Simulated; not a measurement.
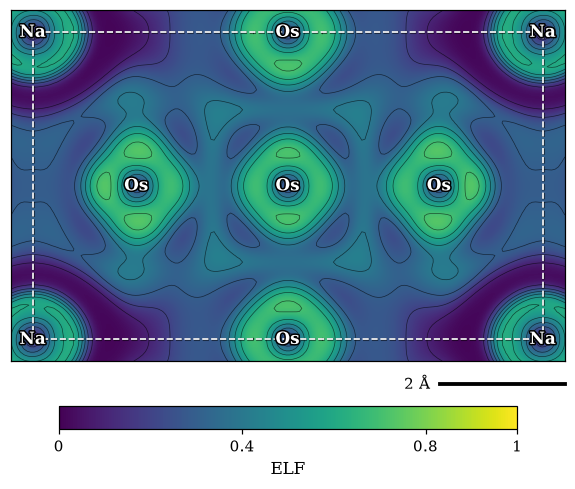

*NaOs₆. Electron localisation function on the (100) plane of the conventional cell.*

Space group I4/mmm; a structure generated by program, which may or may not match a known phase; computed without spin polarisation.

These are results of DFT PBE, scalar-relativistic, plane waves, PAW, not measurements.

Read the bonding off the picture.

Answer. The plane passes through Na and Os nuclei. Na–Os (2.95 Å): the ELF is about 0.30 at the midpoint: no localised pair shows between them. Os–Os (2.41 Å): the ELF is about 0.40 at the midpoint. The features right at Na and Os lie inside the PAW spheres, where the map follows smoothed inner orbitals and isn't to be read closely.

Does the calculation give a band gap?

Answer. It is metallic or semimetallic at this level of theory: no gap opens.

Run time: the PBE cell relaxation behind this (7 atoms in its input) took 6.6 min of wall time on one thread of Arm Neoverse N1, with a peak memory of 0.91 GiB. The host was shared, so the time is rough. The program was a development build.
